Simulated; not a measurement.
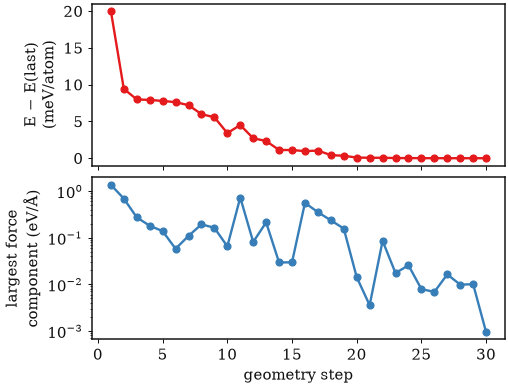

History of a geometry optimisation. H₆C₃O (10 atoms in the cell); DFT PBE, scalar-relativistic, plane waves, PAW; cutoff 420 eV, 1×1×1 k-mesh, Gaussian smearing of 0.005 eV. Only the atoms move.

The optimisation met its thresholds at geometry 30, counting the start as the first. The energy fell by about 20 meV/atom from the first step to the last. Steps 11 and 17 went uphill and were rejected by the line search. The largest force component goes from about 1.4 eV/Å at the start to 9 × 10⁻⁴ eV/Å at the end.

Cost: the PBE relaxation behind this (10 atoms in its input) took 92 s of wall time on 4 threads of Arm Neoverse V2. The host was shared, and the program was a development build.
